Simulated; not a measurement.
**C₄H₇InO: geometry optimisation**

Aim: relax C₄H₇InO at this level.

The runs use an electronic-structure code; RKS PBE0-D4/def2-SVP.

## (1) Where the work starts

SMILES `C#C[C](C)(O)[InH2]`, 13 atoms, charge 0, spin multiplicity 1.

Atoms are counted from 1 here; the program's logs count them from 0.

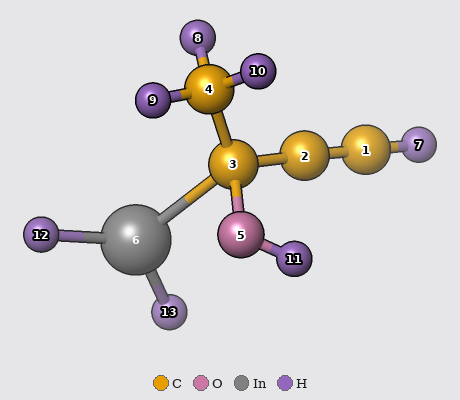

The starting geometry (carbon amber, oxygen pink, indium grey, hydrogen purple); atoms are numbered from 1 in the order of the file.

As a file:

```xyz
13
charge 0, multiplicity 1
C    -2.1624    0.3064    1.3982
C    -1.1325    0.0847    0.7660
C     0.0896   -0.1542    0.0488
C     0.2953   -1.5819   -0.4286
O     1.2760    0.2792    0.8306
In    0.6809    1.5252   -1.3030
H    -3.0765    0.5181    1.9344
H    -0.5384   -1.8857   -1.0919
H     1.2417   -1.6770   -0.9966
H     0.3325   -2.2846    0.4330
H     0.9429    0.6261    1.6824
H     1.9388    1.1457   -2.4501
H     0.1121    3.0980   -0.8232
```

## (2) Relaxation

input.yaml reads:

```yaml
crystal:
  periodic: [false, false, false]
  atoms:
    - { symbol: C, position_ang: [-2.162398, 0.306366, 1.398197] }
    - { symbol: C, position_ang: [-1.132464, 0.084714, 0.766049] }
    - { symbol: C, position_ang: [0.089649, -0.154155, 0.048785] }
    - { symbol: C, position_ang: [0.295264, -1.581885, -0.428582] }
    - { symbol: O, position_ang: [1.276034, 0.279169, 0.830629] }
    - { symbol: In, position_ang: [0.680938, 1.525196, -1.303022] }
    - { symbol: H, position_ang: [-3.07646, 0.518068, 1.934361] }
    - { symbol: H, position_ang: [-0.538447, -1.885692, -1.091885] }
    - { symbol: H, position_ang: [1.241654, -1.677002, -0.99659] }
    - { symbol: H, position_ang: [0.332472, -2.284647, 0.43295] }
    - { symbol: H, position_ang: [0.942875, 0.62613, 1.682436] }
    - { symbol: H, position_ang: [1.938775, 1.145704, -2.450146] }
    - { symbol: H, position_ang: [0.112086, 3.098034, -0.823174] }
basis:
  gaussian: { orbitals: def2-SVP }
hamiltonian:
  xc: pbe0
  dispersion: d4
output:
  forces: true
relax:
  f_tol: 0.003
  max_steps: 120
```

Started as:

```sh
$ dft run input.yaml --threads 1 --pin off --max-ram 2560MiB --backend cpu --events-out ev --progress --plain --runs-dir out
```

The program printed:

```text
Warning: RAYON_NUM_THREADS=1 ignored (pool sized by the plan → 1); use --threads N
The last accepted step is kept in <dir> (removed where the run ends without a failure and the disk answers)
Engine: dft, x86_64-unknown-linux-gnu
Functional definition: PBE0
  parameter a = 0.25
  parameter kappa = 0.804
  parameter beta = 0.06672455060314922
  exchange = (1 - a)*pbe_x(kappa = kappa, mu = beta*pi^2/3) + a*exact_x
  correlation = pbe_c(beta = beta)
1548 factors; integrals over basis functions are off by at most 3.0e-4 eV
mean field evaluation 1: about -11460.0577 eV, gradient 5.4e1 eV
mean field evaluation 2: about -11452.2252 eV, gradient 7.8e1 eV
mean field evaluation 4: about -11467.3765 eV, gradient 5.8e0 eV
mean field evaluation 8: about -11467.5072 eV, gradient 2.8e-1 eV
mean field evaluation 16: about -11467.5075 eV, gradient 2.3e-5 eV
mean field -11467.50745129 eV, -421.4231258793 hartree, gradient 2.3e-5 eV, S^2 0.000000; 0 other end points of the search recorded, 0 dependent functions left out
the calculation of the forces begins
reference -11467.50749015 eV, -421.4231273073 hartree; 30, 30 occupied and 101, 101 virtual orbitals, 1548 factors
relax step   1: F+E_penalty+E_count = -11467.76977651 eV  Δ(F+E_penalty+E_count) = +0.000e0 eV  max|allowed force component| = 9.149e-1 eV/Å  Δτ_max = 0.0000 Å  (28 SCF iters, accepted)
these checks for a lower state are left out or cut short: starts, cluster_reference, orbital_swaps, neighbouring_geometries, increment
1548 factors; integrals over basis functions are off by at most 2.9e-4 eV
mean field -11467.53547095 eV, -421.4241555828 hartree, gradient 1.6e-5 eV, S^2 0.000000; 0 other end points of the search recorded, 0 dependent functions left out
the calculation of the forces begins
reference -11467.53550980 eV, -421.4241570105 hartree; 30, 30 occupied and 101, 101 virtual orbitals, 1548 factors
relax step   2: F+E_penalty+E_count = -11467.79967526 eV  Δ(F+E_penalty+E_count) = -2.990e-2 eV  max|allowed force component| = 2.925e-1 eV/Å  Δτ_max = 0.0462 Å  (32 SCF iters, accepted)
these checks for a lower state are left out or cut short: starts, cluster_reference, orbital_swaps, neighbouring_geometries, increment
1548 factors; integrals over basis functions are off by at most 2.9e-4 eV
mean field evaluation 32: about -11467.5396 eV, gradient 1.5e-5 eV
mean field -11467.53956684 eV, -421.4243061038 hartree, gradient 1.5e-5 eV, S^2 0.000000; 0 other end points of the search recorded, 0 dependent functions left out
the calculation of the forces begins
reference -11467.53960565 eV, -421.4243075303 hartree; 30, 30 occupied and 101, 101 virtual orbitals, 1548 factors
relax step   3: F+E_penalty+E_count = -11467.80371405 eV  Δ(F+E_penalty+E_count) = -4.039e-3 eV  max|allowed force component| = 1.734e-1 eV/Å  Δτ_max = 0.0203 Å  (33 SCF iters, accepted)
these checks for a lower state are left out or cut short: starts, cluster_reference, orbital_swaps, neighbouring_geometries, increment
1548 factors; integrals over basis functions are off by at most 2.9e-4 eV
mean field -11467.54218723 eV, -421.4244024013 hartree, gradient 1.4e-5 eV, S^2 0.000000; 0 other end points of the search recorded, 0 dependent functions left out
the calculation of the forces begins
reference -11467.54222604 eV, -421.4244038278 hartree; 30, 30 occupied and 101, 101 virtual orbitals, 1548 factors
relax step   4: F+E_penalty+E_count = -11467.80618134 eV  Δ(F+E_penalty+E_count) = -2.467e-3 eV  max|allowed force component| = 2.946e-2 eV/Å  Δτ_max = 0.0420 Å  (33 SCF iters, accepted)
these checks for a lower state are left out or cut short: starts, cluster_reference, orbital_swaps, neighbouring_geometries, increment
1548 factors; integrals over basis functions are off by at most 2.9e-4 eV
mean field -11467.54399572 eV, -421.4244688622 hartree, gradient 1.4e-5 eV, S^2 0.000000; 0 other end points of the search recorded, 0 dependent functions left out
the calculation of the forces begins
reference -11467.54403455 eV, -421.4244702891 hartree; 30, 30 occupied and 101, 101 virtual orbitals, 1548 factors
relax step   5: F+E_penalty+E_count = -11467.80794070 eV  Δ(F+E_penalty+E_count) = -1.759e-3 eV  max|allowed force component| = 1.360e-1 eV/Å  Δτ_max = 0.0722 Å  (32 SCF iters, accepted)
these checks for a lower state are left out or cut short: starts, cluster_reference, orbital_swaps, neighbouring_geometries, increment
1548 factors; integrals over basis functions are off by at most 2.9e-4 eV
mean field -11467.54512074 eV, -421.4245102058 hartree, gradient 1.4e-5 eV, S^2 0.000000; 0 other end points of the search recorded, 0 dependent functions left out
the calculation of the forces begins
reference -11467.54515959 eV, -421.4245116337 hartree; 30, 30 occupied and 101, 101 virtual orbitals, 1548 factors
relax step   6: F+E_penalty+E_count = -11467.80891551 eV  Δ(F+E_penalty+E_count) = -9.748e-4 eV  max|allowed force component| = 2.321e-1 eV/Å  Δτ_max = 0.0639 Å  (32 SCF iters, accepted)
these checks for a lower state are left out or cut short: starts, cluster_reference, orbital_swaps, neighbouring_geometries, increment
1548 factors; integrals over basis functions are off by at most 2.9e-4 eV
mean field -11467.54589459 eV, -421.4245386443 hartree, gradient 1.4e-5 eV, S^2 0.000000; 0 other end points of the search recorded, 0 dependent functions left out
the calculation of the forces begins
reference -11467.54593345 eV, -421.4245400726 hartree; 30, 30 occupied and 101, 101 virtual orbitals, 1548 factors
relax step   7: F+E_penalty+E_count = -11467.80976954 eV  Δ(F+E_penalty+E_count) = -8.540e-4 eV  max|allowed force component| = 1.578e-1 eV/Å  Δτ_max = 0.0317 Å  (33 SCF iters, accepted)
these checks for a lower state are left out or cut short: starts, cluster_reference, orbital_swaps, neighbouring_geometries, increment
1548 factors; integrals over basis functions are off by at most 3.0e-4 eV
mean field evaluation 64: about -11467.5466 eV, gradient 9.3e-5 eV
mean field -11467.54661417 eV, -421.4245650884 hartree, gradient 1.4e-5 eV, S^2 0.000000; 0 other end points of the search recorded, 0 dependent functions left out
the calculation of the forces begins
reference -11467.54665305 eV, -421.4245665172 hartree; 30, 30 occupied and 101, 101 virtual orbitals, 1548 factors
relax step   8: F+E_penalty+E_count = -11467.81055761 eV  Δ(F+E_penalty+E_count) = -7.881e-4 eV  max|allowed force component| = 6.361e-2 eV/Å  Δτ_max = 0.0465 Å  (32 SCF iters, accepted)
these checks for a lower state are left out or cut short: starts, cluster_reference, orbital_swaps, neighbouring_geometries, increment
1548 factors; integrals over basis functions are off by at most 3.0e-4 eV
mean field -11467.54694573 eV, -421.4245772732 hartree, gradient 1.4e-5 eV, S^2 0.000000; 0 other end points of the search recorded, 0 dependent functions left out
the calculation of the forces begins
reference -11467.54698464 eV, -421.4245787029 hartree; 30, 30 occupied and 101, 101 virtual orbitals, 1548 factors
relax step   9: F+E_penalty+E_count = -11467.81084582 eV  Δ(F+E_penalty+E_count) = -2.882e-4 eV  max|allowed force component| = 8.283e-2 eV/Å  Δτ_max = 0.0503 Å  (32 SCF iters, accepted)
these checks for a lower state are left out or cut short: starts, cluster_reference, orbital_swaps, neighbouring_geometries, increment
1548 factors; integrals over basis functions are off by at most 3.1e-4 eV
mean field -11467.54711861 eV, -421.4245836262 hartree, gradient 1.4e-5 eV, S^2 0.000000; 0 other end points of the search recorded, 0 dependent functions left out
the calculation of the forces begins
reference -11467.54715752 eV, -421.4245850562 hartree; 30, 30 occupied and 101, 101 virtual orbitals, 1548 factors
relax step  10: F+E_penalty+E_count = -11467.81098751 eV  Δ(F+E_penalty+E_count) = -1.417e-4 eV  max|allowed force component| = 8.819e-2 eV/Å  Δτ_max = 0.0199 Å  (27 SCF iters, accepted)
these checks for a lower state are left out or cut short: starts, cluster_reference, orbital_swaps, neighbouring_geometries, increment
1548 factors; integrals over basis functions are off by at most 3.0e-4 eV
mean field -11467.54734575 eV, -421.4245919735 hartree, gradient 2.6e-5 eV, S^2 0.000000; 0 other end points of the search recorded, 0 dependent functions left out
the calculation of the forces begins
reference -11467.54738466 eV, -421.4245934034 hartree; 30, 30 occupied and 101, 101 virtual orbitals, 1548 factors
relax step  11: F+E_penalty+E_count = -11467.81120966 eV  Δ(F+E_penalty+E_count) = -2.221e-4 eV  max|allowed force component| = 2.752e-2 eV/Å  Δτ_max = 0.0118 Å  (24 SCF iters, accepted)
these checks for a lower state are left out or cut short: starts, cluster_reference, orbital_swaps, neighbouring_geometries, increment
1548 factors; integrals over basis functions are off by at most 3.0e-4 eV
mean field -11467.54688640 eV, -421.4245750927 hartree, gradient 1.9e-5 eV, S^2 0.000000; 0 other end points of the search recorded, 0 dependent functions left out
the calculation of the forces begins
reference -11467.54692532 eV, -421.4245765229 hartree; 30, 30 occupied and 101, 101 virtual orbitals, 1548 factors
relax step  12: F+E_penalty+E_count = -11467.81065029 eV  Δ(F+E_penalty+E_count) = +5.594e-4 eV  max|allowed force component| = 1.866e-1 eV/Å  Δτ_max = 0.0051 Å  (26 SCF iters, rejected (line search))
these checks for a lower state are left out or cut short: starts, cluster_reference, orbital_swaps, neighbouring_geometries, increment
1548 factors; integrals over basis functions are off by at most 3.0e-4 eV
mean field evaluation 96: about -11467.5474 eV, gradient 9.9e-5 eV
mean field -11467.54739531 eV, -421.4245937949 hartree, gradient 1.1e-5 eV, S^2 0.000000; 0 other end points of the search recorded, 0 dependent functions left out
the calculation of the forces begins
reference -11467.54743422 eV, -421.4245952249 hartree; 30, 30 occupied and 101, 101 virtual orbitals, 1548 factors
relax step  13: F+E_penalty+E_count = -11467.81125052 eV  Δ(F+E_penalty+E_count) = -4.086e-5 eV  max|allowed force component| = 1.127e-2 eV/Å  Δτ_max = 0.0025 Å  (26 SCF iters, accepted)
these checks for a lower state are left out or cut short: starts, cluster_reference, orbital_swaps, neighbouring_geometries, increment
1548 factors; integrals over basis functions are off by at most 3.1e-4 eV
mean field -11467.54743937 eV, -421.4245954139 hartree, gradient 1.8e-5 eV, S^2 0.000000; 0 other end points of the search recorded, 0 dependent functions left out
the calculation of the forces begins
reference -11467.54747828 eV, -421.4245968441 hartree; 30, 30 occupied and 101, 101 virtual orbitals, 1548 factors
relax step  14: F+E_penalty+E_count = -11467.81128268 eV  Δ(F+E_penalty+E_count) = -3.215e-5 eV  max|allowed force component| = 8.983e-3 eV/Å  Δτ_max = 0.0106 Å  (25 SCF iters, accepted)
these checks for a lower state are left out or cut short: starts, cluster_reference, orbital_swaps, neighbouring_geometries, increment
1548 factors; integrals over basis functions are off by at most 3.1e-4 eV
mean field -11467.54748033 eV, -421.4245969192 hartree, gradient 1.4e-5 eV, S^2 0.000000; 0 other end points of the search recorded, 0 dependent functions left out
the calculation of the forces begins
reference -11467.54751926 eV, -421.4245983499 hartree; 30, 30 occupied and 101, 101 virtual orbitals, 1548 factors
relax step  15: F+E_penalty+E_count = -11467.81131121 eV  Δ(F+E_penalty+E_count) = -2.853e-5 eV  max|allowed force component| = 7.661e-3 eV/Å  Δτ_max = 0.0184 Å  (33 SCF iters, accepted)
these checks for a lower state are left out or cut short: starts, cluster_reference, orbital_swaps, neighbouring_geometries, increment
1548 factors; integrals over basis functions are off by at most 3.1e-4 eV
mean field -11467.54751126 eV, -421.4245980558 hartree, gradient 1.2e-5 eV, S^2 0.000000; 0 other end points of the search recorded, 0 dependent functions left out
the calculation of the forces begins
reference -11467.54755020 eV, -421.4245994868 hartree; 30, 30 occupied and 101, 101 virtual orbitals, 1548 factors
relax step  16: F+E_penalty+E_count = -11467.81132667 eV  Δ(F+E_penalty+E_count) = -1.546e-5 eV  max|allowed force component| = 6.997e-3 eV/Å  Δτ_max = 0.0094 Å  (27 SCF iters, accepted)
these checks for a lower state are left out or cut short: starts, cluster_reference, orbital_swaps, neighbouring_geometries, increment
1548 factors; integrals over basis functions are off by at most 3.1e-4 eV
mean field -11467.54753866 eV, -421.4245990627 hartree, gradient 1.7e-5 eV, S^2 0.000000; 0 other end points of the search recorded, 0 dependent functions left out
the calculation of the forces begins
reference -11467.54757761 eV, -421.4246004941 hartree; 30, 30 occupied and 101, 101 virtual orbitals, 1548 factors
relax step  17: F+E_penalty+E_count = -11467.81133567 eV  Δ(F+E_penalty+E_count) = -9.002e-6 eV  max|allowed force component| = 1.501e-2 eV/Å  Δτ_max = 0.0172 Å  (26 SCF iters, accepted)
these checks for a lower state are left out or cut short: starts, cluster_reference, orbital_swaps, neighbouring_geometries, increment
1548 factors; integrals over basis functions are off by at most 3.1e-4 eV
mean field -11467.54755202 eV, -421.4245995537 hartree, gradient 9.0e-5 eV, S^2 0.000000; 0 other end points of the search recorded, 0 dependent functions left out
the calculation of the forces begins
reference -11467.54759097 eV, -421.4246009851 hartree; 30, 30 occupied and 101, 101 virtual orbitals, 1548 factors
relax step  18: F+E_penalty+E_count = -11467.81134256 eV  Δ(F+E_penalty+E_count) = -6.887e-6 eV  max|allowed force component| = 9.028e-3 eV/Å  Δτ_max = 0.0046 Å  (21 SCF iters, accepted)
these checks for a lower state are left out or cut short: starts, cluster_reference, orbital_swaps, neighbouring_geometries, increment
1548 factors; integrals over basis functions are off by at most 3.1e-4 eV
mean field evaluation 128: about -11467.5004 eV, gradient 2.4e-1 eV
mean field -11467.54754854 eV, -421.4245994259 hartree, gradient 1.6e-5 eV, S^2 0.000000; 0 other end points of the search recorded, 0 dependent functions left out
the calculation of the forces begins
reference -11467.54758748 eV, -421.4246008571 hartree; 30, 30 occupied and 101, 101 virtual orbitals, 1548 factors
relax step  19: F+E_penalty+E_count = -11467.81134753 eV  Δ(F+E_penalty+E_count) = -4.970e-6 eV  max|allowed force component| = 3.787e-3 eV/Å  Δτ_max = 0.0036 Å  (24 SCF iters, accepted)
these checks for a lower state are left out or cut short: starts, cluster_reference, orbital_swaps, neighbouring_geometries, increment
1548 factors; integrals over basis functions are off by at most 3.1e-4 eV
mean field -11467.54755167 eV, -421.4245995411 hartree, gradient 2.8e-5 eV, S^2 0.000000; 0 other end points of the search recorded, 0 dependent functions left out
the calculation of the forces begins
reference -11467.54759062 eV, -421.4246009723 hartree; 30, 30 occupied and 101, 101 virtual orbitals, 1548 factors
relax step  20: F+E_penalty+E_count = -11467.81134952 eV  Δ(F+E_penalty+E_count) = -1.995e-6 eV  max|allowed force component| = 1.962e-3 eV/Å  Δτ_max = 0.0006 Å  (20 SCF iters, accepted)
1548 factors; integrals over basis functions are off by at most 3.1e-4 eV
mean field -11467.54755167 eV, -421.4245995411 hartree, gradient 2.8e-5 eV, S^2 0.000000; 1 other end points of the search recorded, 0 dependent functions left out
the calculation of the forces begins
reference -11467.54759062 eV, -421.4246009723 hartree; 30, 30 occupied and 101, 101 virtual orbitals, 1548 factors
Total energy: -11467.81138847 eV, -421.4342953645 hartree
Atom 0 at    -2.146077     0.343091     1.348136 Å, force     0.000294     0.000227    -0.001373 eV/Å
Atom 1 at    -1.106366     0.136952     0.752665 Å, force    -0.000122     0.000277     0.001962 eV/Å
Atom 2 at     0.137714    -0.108754     0.065617 Å, force    -0.000632     0.000387    -0.000791 eV/Å
Atom 3 at     0.300870    -1.543047    -0.395279 Å, force     0.000677     0.000065     0.000446 eV/Å
Atom 4 at     1.274877     0.312219     0.858152 Å, force    -0.000675    -0.000781     0.000732 eV/Å
Atom 5 at     0.655810     1.540770    -1.314123 Å, force     0.000335     0.000078     0.000266 eV/Å
Atom 6 at    -3.069350     0.538386     1.860938 Å, force    -0.000007    -0.000304     0.000122 eV/Å
Atom 7 at    -0.524528    -1.832152    -1.062729 Å, force     0.000032     0.000281     0.000103 eV/Å
Atom 8 at     1.248537    -1.671007    -0.938310 Å, force     0.000026    -0.000284    -0.000044 eV/Å
Atom 9 at     0.300344    -2.233986     0.466728 Å, force    -0.000004    -0.000073    -0.000070 eV/Å
Atom 10 at     1.058904     0.229300     1.796979 Å, force     0.000324     0.000109    -0.001123 eV/Å
Atom 11 at     1.888063     1.199687    -2.482234 Å, force    -0.000115    -0.000008    -0.000171 eV/Å
Atom 12 at    -0.018820     3.088539    -0.956532 Å, force    -0.000132     0.000027    -0.000058 eV/Å
Dipole moment:    -0.148431    -0.103985     0.090014 e Å
```

Run time: 2.9 min. Hardware: 1 thread of Intel Xeon Platinum 8375C at 2.90GHz (Ice Lake), shared host; peak memory 0.37 GiB.

The steps of the relaxation:

| step | energy from step 1 (eV) | largest force component (eV/Å) |
| --- | --- | --- |
| 1 | 0.0000 | 0.9149 |
| 2 | -0.0299 | 0.2925 |
| 3 | -0.0339 | 0.1734 |
| 4 | -0.0364 | 0.0295 |
| 5 | -0.0382 | 0.1360 |
| 6 | -0.0391 | 0.2321 |
| 7 | -0.0400 | 0.1578 |
| 8 | -0.0408 | 0.0636 |
| 9 | -0.0411 | 0.0828 |
| 10 | -0.0412 | 0.0882 |
| 11 | -0.0414 | 0.0275 |
| 12 | -0.0409 | 0.1866 |
| 13 | -0.0415 | 0.0113 |
| 14 | -0.0415 | 0.0090 |
| 15 | -0.0415 | 0.0077 |
| 16 | -0.0415 | 0.0070 |
| 17 | -0.0416 | 0.0150 |
| 18 | -0.0416 | 0.0090 |
| 19 | -0.0416 | 0.0038 |
| 20 | -0.0416 | 0.0020 |

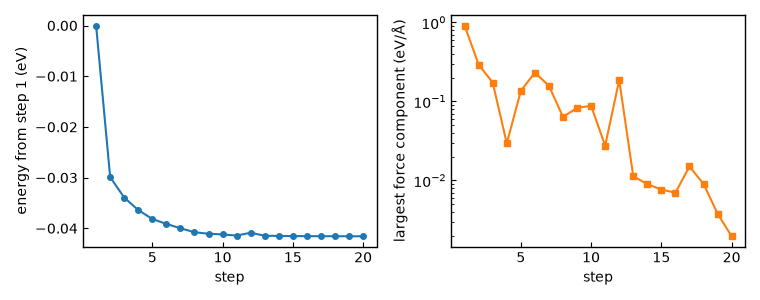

Energy and force, step by step.

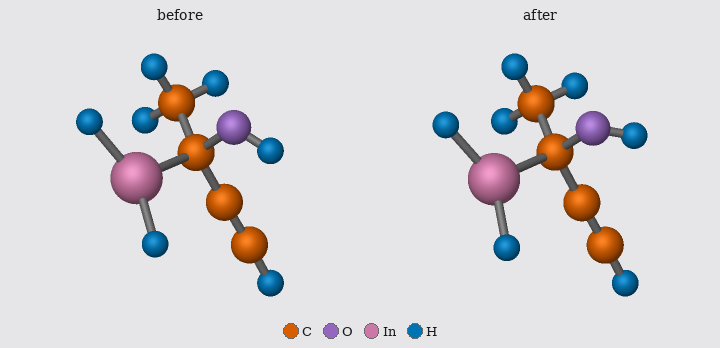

Before and after, at one scale.

Bonds that changed most:

| bond | before (Å) | after (Å) | change (Å) |
| --- | --- | --- | --- |
| C3–O5 | 1.485 | 1.449 | -0.037 |
| C3–In6 | 2.235 | 2.212 | -0.023 |
| In6–H13 | 1.740 | 1.726 | -0.014 |
| C1–C2 | 1.229 | 1.216 | -0.013 |
| In6–H12 | 1.744 | 1.732 | -0.012 |
| O5–H11 | 0.978 | 0.967 | -0.011 |
| C4–H9 | 1.108 | 1.100 | -0.008 |
| C4–H8 | 1.108 | 1.100 | -0.008 |

## (3) Results

| quantity | value |
| --- | --- |
| energy gained | 0.0416 eV |
| root mean square move | 0.142 Å |
| dipole moment | 0.97 D |

Bond lengths: C1–C2 1.216 Å, C1–H7 1.074 Å, C2–C3 1.442 Å, C3–C4 1.515 Å, C3–O5 1.449 Å, C3–In6 2.212 Å, C4–H8 1.100 Å, C4–H9 1.100 Å, C4–H10 1.105 Å, O5–H11 0.967 Å, In6–H12 1.732 Å, In6–H13 1.726 Å. Angles: C2–C1–H7 179.0°, C1–C2–C3 179.1°, C2–C3–C4 113.5°, C2–C3–O5 111.5°, C2–C3–In6 111.8°, C4–C3–O5 110.9°, C4–C3–In6 119.4°, O5–C3–In6 86.6°, C3–C4–H8 110.6°, C3–C4–H9 110.7°, C3–C4–H10 110.8°, H8–C4–H9 108.4°, H8–C4–H10 108.0°, H9–C4–H10 108.2°, C3–O5–H11 109.3°, C3–In6–H12 116.1°, C3–In6–H13 116.6°, H12–In6–H13 126.5°. No frequencies were computed here.
